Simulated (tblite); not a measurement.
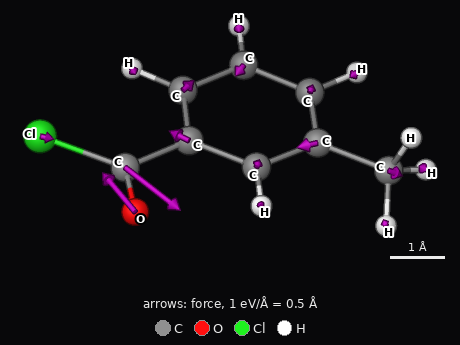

Starting geometry of C₈H₇ClO with the computed forces as purple arrows. The picture is a ball-and-stick view, seen from a free direction.

The calculation used GFN2-xTB geometry optimisation, gas phase in tblite. 

> What follows when this structure is relaxed?

It isn't relaxed: the largest force vector, on a C atom, is 2.98 eV/Å. The final displacements follow the starting forces only in part (cosine between the two patterns 0.54). The atom that moves furthest after the best rigid fit is the Cl atom (0.13 Å). Largest moves by element: Cl 0.13 Å, C 0.09 Å, O 0.07 Å, H 0.05 Å. Near-neighbour distances that change, for instance: C–C 1.504 → 1.462 Å, C–O 1.227 → 1.190 Å, C–Cl 1.754 → 1.777 Å, C–C 1.404 → 1.385 Å. Among the angles between lasting bonds that change: C–C–O 117.4° → 127.2°, C–C–Cl 120.4° → 114.5°, O–C–Cl 122.2° → 118.4°. After 23 geometry steps the energy has fallen by 0.219 eV. The run took 0.22 s on 1 thread of Intel(R) Xeon(R) Platinum 8488C (shared host).
